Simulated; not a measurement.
# CuAu: random occupations of a lattice

The task, for CuAu: place the elements on a lattice in several ways and compare the relaxed cells.

All numbers below are computed with an electronic-structure code (DFT r2SCAN, scalar-relativistic, plane waves, PAW).

## 1. The structure to begin with

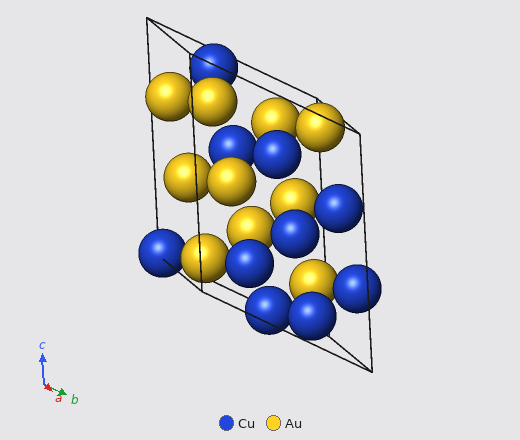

The starting structure, seen slightly off an axis (copper blue, gold amber). Each atom of the cell is drawn once.

The sites of an ideal fcc lattice, at a guessed lattice constant, take 10 Au, 10 Cu (sublattices apart by semicolons), with a shake of 0.02 Å. Warren-Cowley parameters of the first shell (negative: unlike neighbours preferred): Au-Cu +0.00. In a cell this small the draw can fall short of the order aimed at.

The coordinates stand in the first input below.

## 2. Relaxation without symmetry, coarse mesh

Cell and atoms move without symmetry, on a coarse mesh with loose thresholds.

input.yaml

```yaml
crystal:
  lattice:
    - [-5.87230146, 3.91486764, 1.95743382]
    - [5.87230146, 3.91486764, -1.95743382]
    - [-1.95743382, -3.91486764, -5.87230146]
  atoms:
    - { symbol: Cu, position: [0.0555915606, 0.349591491, 0.9057154066] }
    - { symbol: Cu, position: [0.2017324758, 0.4042281698, 0.6035605119] }
    - { symbol: Cu, position: [0.6594075992, 0.5537237393, 0.7020521653] }
    - { symbol: Cu, position: [0.6980836229, 0.8978846919, 0.59765902] }
    - { symbol: Cu, position: [0.9940556864, 0.0004329941, 0.9998721828] }
    - { symbol: Cu, position: [0.8032991578, 0.6021078535, 0.4068392343] }
    - { symbol: Cu, position: [0.8494642269, 0.947927318, 0.3003740045] }
    - { symbol: Cu, position: [0.5044784205, 0.4972949201, 0.0055743771] }
    - { symbol: Cu, position: [0.8974870162, 0.2956321705, 0.1924201078] }
    - { symbol: Cu, position: [0.942615181, 0.6446937179, 0.0967982269] }
    - { symbol: Au, position: [0.1004490956, 0.6968015135, 0.8013044672] }
    - { symbol: Au, position: [0.5480404864, 0.8494008754, 0.8991216928] }
    - { symbol: Au, position: [0.1523465984, 0.0539293591, 0.6986623442] }
    - { symbol: Au, position: [0.245649673, 0.7496451622, 0.5026116558] }
    - { symbol: Au, position: [0.5991570547, 0.1969430304, 0.7938170935] }
    - { symbol: Au, position: [0.2959607445, 0.1032804223, 0.3976912421] }
    - { symbol: Au, position: [0.3524813955, 0.4530183515, 0.3017649842] }
    - { symbol: Au, position: [0.4001144081, 0.8009876426, 0.203539542] }
    - { symbol: Au, position: [0.7436008921, 0.2497180078, 0.4980753795] }
    - { symbol: Au, position: [0.4404086344, 0.1435403481, 0.0940375876] }
  symmetry: { detect: false }
basis:
  ecutwfc: 500
kpoints:
  mp_grid: { grid: [2, 2, 2], shift: [0.5, 0.5, 0.5] }
hamiltonian:
  xc: r2scan
scf:
  occupations: { method: gaussian, width: 0.1 }
  lower_state_search: "off"
output:
  forces: true
  stress: true
  eigenvalues: true
relax:
  adjacent_minimum: "off"
  f_tol: 0.04
  max_steps: 50
  cell: { stress_tol: 0.3 }
```

Run with:

```bash
$ dft run input.yaml --threads 4 --pin off --max-ram 9216MiB --backend cpu --events-out ev --progress --plain --runs-dir out
```

Output, shortened:

```text
Warning: RAYON_NUM_THREADS=4 ignored (pool sized by the plan → 4); use --threads N
[...]
Pseudopotentials: kind: paw
Pseudopotential: Cu, paw, valence charge 19, recommended cutoff 500 eV (meta_gga), Cu.paw
Pseudopotential: Au, paw, valence charge 19, recommended cutoff 500 eV (meta_gga), Au.paw
Functional definition: r2SCAN
[...]
Crystal: 20 atoms, lattice volume = 300.000 Å³
Basis set: ecut = 500 eV, 7623 PW (Γ), exchange–correlation on 216×216×216 points (64 copies of the dense FFT grid, shifted against one another)
Bands: 228, of which v1, the nominal top of the filled ones, is band 190 counted from 1 (189 counted from 0)
Symmetry: 1 space group operations
k-points: 4 of 8 (time reversal used)
[...]
SCF iter   1: F=-197944.929945 eV  HF=-197946.272540 eV  |F-HF|=1.34e0  |Δ(HF+E_count)|=         —  Δρ=3.04e-2  dr2=1.67e0  dr2_τ=6.61e-2  ethr=1.77e-3  ⟨swp⟩=5.0  Hψ=2755  notcnv=0  defer=68
[...]
relax step   1: F+E_penalty+E_count = -197946.03485474 eV  Δ(F+E_penalty+E_count) = +0.000e0 eV  max|allowed force component| = 2.334e0 eV/Å  Δτ_max = 0.0000 Å  P = -0.625 GPa  Ω = 300.000 Å³  (13 SCF iters, dr2 threshold 1.00e-7 eV, accepted)
[...]
relax step   2: F+E_penalty+E_count = -197947.19922283 eV  Δ(F+E_penalty+E_count) = -1.164e0 eV  max|allowed force component| = 7.195e-1 eV/Å  Δτ_max = 0.1969 Å  P = -1.212 GPa  Ω = 297.752 Å³  energy of the carried Pulay correction = +1.395e-3 eV  (13 SCF iters, dr2 threshold 2.00e-6 eV, accepted)
[...]
SCF iter   4: F=-197947.421468 eV  HF=-197947.466688 eV  |F-HF|=4.52e-2  |Δ(HF+E_count)|=   3.56e-3  Δρ=4.38e-3  dr2=4.16e-2  dr2_τ=1.17e-3  ethr=2.54e-5  ⟨swp⟩=2.0  Hψ=1415  notcnv=0  defer=1
```

## 3. The log goes on: elements placed on the fcc lattice at random

Output, continued, shortened:

```text
SCF iter   5: F=-197947.457860 eV  HF=-197947.459703 eV  |F-HF|=1.84e-3  |Δ(HF+E_count)|=   6.99e-3  Δρ=8.87e-4  dr2=3.96e-3  dr2_τ=9.23e-5  ethr=1.10e-5  ⟨swp⟩=2.0  Hψ=1207  notcnv=0  defer=1
[...]
relax step   3: F+E_penalty+E_count = -197947.45988984 eV  Δ(F+E_penalty+E_count) = -2.607e-1 eV  max|allowed force component| = 2.423e-1 eV/Å  Δτ_max = 0.1080 Å  P = -0.072 GPa  Ω = 295.006 Å³  energy of the carried Pulay correction = +3.113e-3 eV  (11 SCF iters, dr2 threshold 2.00e-6 [...]
relax step   6: F+E_penalty+E_count = -197947.51997467 eV  Δ(F+E_penalty+E_count) = -5.173e-3 eV  max|allowed force component| = 1.055e-2 eV/Å  Δτ_max = 0.0117 Å  P = +0.045 GPa  Ω = 294.084 Å³  energy of the carried Pulay correction = +3.693e-3 eV  (8 SCF iters, dr2 threshold 8.65e-7 eV, accepted)
[...]
SCF converged after 9 iterations
Free energy (F): -197947.520129 eV
[...]
E sigma→0 (E₀):  -197947.506908 eV
Entropy (-TS):   -0.026443 eV (-1.322 meV/atom)
Fermi energy:    18.300454 eV
[...]
--- Forces (eV/Å), atoms counted from 1 ---
  atom   1  Cu     0.00192487    -0.00237262    -0.00058010
  atom   2  Cu    -0.00926702     0.00699321    -0.00368448
  atom   3  Cu     0.01036456     0.00108595     0.00059704
  atom   4  Cu    -0.00522445    -0.00353440    -0.01079909
  atom   5  Cu     0.00795806     0.00841275     0.00646796
  atom   6  Cu     0.00486797     0.00185049    -0.00031065
  atom   7  Cu    -0.00221972     0.00036827     0.00555966
  atom   8  Cu    -0.00497264    -0.00430332     0.00589028
[...]
--- Stress (GPa, compression-positive) ---
        0.057489       0.003482       0.032099
        0.003482       0.066207      -0.004106
        0.032099      -0.004106      -0.017582
  P = ⅓ Tr σ = 0.0354 GPa (0.354 kbar)
--- Band table (eV) ---
[...]
```

## 4. The log goes on: elements placed on the fcc lattice at random

Output, continued, shortened:

```text
[...]
--- Relaxed structure (6 steps of the walk, 6 accepted, 1 SCFs on fresh bases) ---
  F+E_penalty+E_count = -197947.52012931 eV   max|allowed force component| = 1.080e-2 eV/Å   (the final SCF, on the basis selected at the relaxed cell)
  cell:  # Å, volume = 294.0838 Å³
    - [-5.919889196942721, 3.6849501634017776, 2.1357025389873647]
    - [5.972472101938774, 3.698122774307961, -2.004299045811573]
    - [-1.9489318151028636, -3.8032348149857267, -6.0974445621600655]
  atoms:
    - { symbol: Cu, position: [0.05296925933449964, 0.3414441867711171, 0.8983294917314714] }
    - { symbol: Cu, position: [0.20963309329483046, 0.39933574542127687, 0.5991183264125415] }
    - { symbol: Cu, position: [0.6436465228795548, 0.5554664999749458, 0.7058118897841555] }
    - { symbol: Cu, position: [0.6934929578777824, 0.8953404760026173, 0.6055902287787239] }
[...]
    - { symbol: Cu, position: [0.9358120733015318, 0.6544198409422927, 0.10688215702504418] }
    - { symbol: Au, position: [0.0758351092316358, 0.6961625581021804, 0.8056784259382205] }
    - { symbol: Au, position: [0.5656121144030997, 0.8429210400515736, 0.9008303676422799] }
    - { symbol: Au, position: [0.1283981793197706, 0.05849967687568919, 0.6967987651473817] }
    - { symbol: Au, position: [0.22532650727730047, 0.7281611891546772, 0.4930081768537277] }
    - { symbol: Au, position: [0.625695148369264, 0.2240375758883111, 0.8100555654813559] }
    - { symbol: Au, position: [0.28823173623872567, 0.09409327858602758, 0.39596217962673785] }
    - { symbol: Au, position: [0.3496763195366352, 0.44821018951675196, 0.3021842413660672] }
    - { symbol: Au, position: [0.3934581143684613, 0.7851753618717915, 0.19211643931209377] }
    - { symbol: Au, position: [0.7745370288900308, 0.24464815130980005, 0.49675779687328614] }
    - { symbol: Au, position: [0.46846943204230174, 0.1722581022626367, 0.10481879110222213] }
```

It took 4.1 min on 4 threads of Arm Neoverse V2, shared host; peak memory 2.3 GiB.

The steps of the relaxation:

```csv
step,energy from step 1 (eV/cell),largest force component (eV/Å),pressure (GPa),volume (Å³)
1,0.0000,2.3336,-0.63,300.00
2,-1.1644,0.7195,-1.21,297.75
3,-1.4250,0.2423,-0.07,295.01
4,-1.4695,0.0572,-0.07,294.33
5,-1.4799,0.0182,0.08,294.01
6,-1.4851,0.0106,0.04,294.08
7,-1.4853,0.0108,0.04,294.08
```

Step 1 is the start. Step 7 repeats the geometry before on a plane-wave basis chosen anew for that cell, so the energy can jump there without any move; the table keeps such jumps.

| input's cell | before | after | change |
| --- | --- | --- | --- |
| a (Å) | 7.324 | 7.293 | -0.4 % |
| b (Å) | 7.324 | 7.305 | -0.3 % |
| c (Å) | 7.324 | 7.446 | +1.7 % |
| α (°) | 106.60 | 104.35 | -2.25° |
| β (°) | 106.60 | 106.58 | -0.02° |
| γ (°) | 115.38 | 119.22 | +3.85° |
| volume (Å³/atom) | 15.00 | 14.70 | -2.0 % |

The atom that moved most is Au19, by 0.25 Å, apart from the change of the cell.

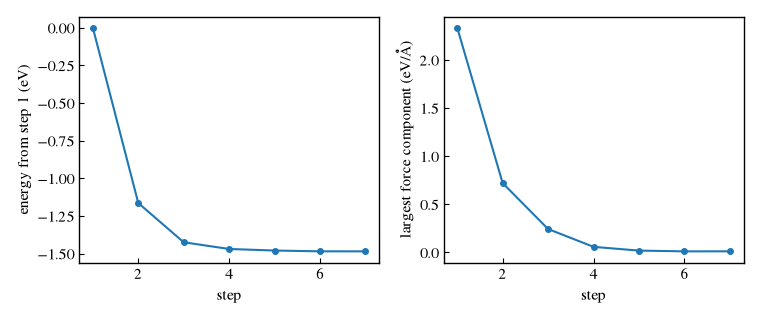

Energy and largest force along the relaxation.

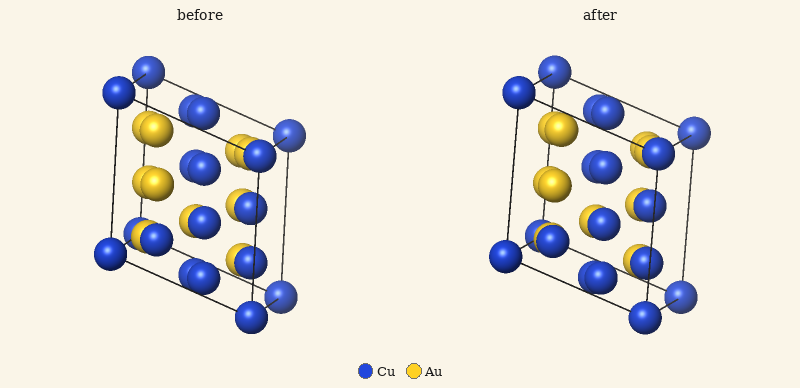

Before and after, at one scale, seen slightly off an axis. One cell is drawn; atoms on the faces stand again on the opposite ones.

(Continued in part 2 of 2.)
